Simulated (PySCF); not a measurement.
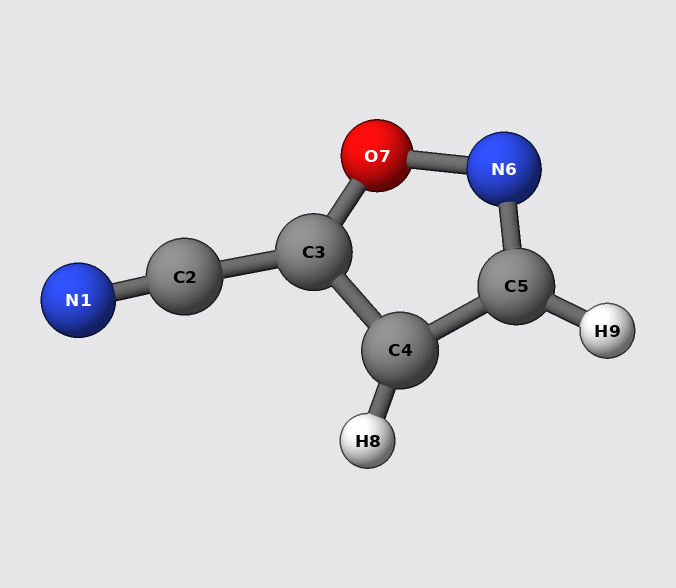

The questions are on isotropic NMR shieldings of the H atoms. Geometry: a frame of a GFN2-xTB molecular-dynamics simulation, not a minimum. Level of theory: GIAO PBE0/pcSseg-1 NMR shielding, non-relativistic, gas phase (PySCF 2.14.0).

List the isotropic NMR shieldings of the H atoms.

```
atom  σ (ppm)
  H8    24.56
  H9    21.87
```

Run time: the PBE0/pcSseg-1 NMR shielding run behind this (9 atoms in its input) took 23 s of wall time on one thread (processor not recorded).
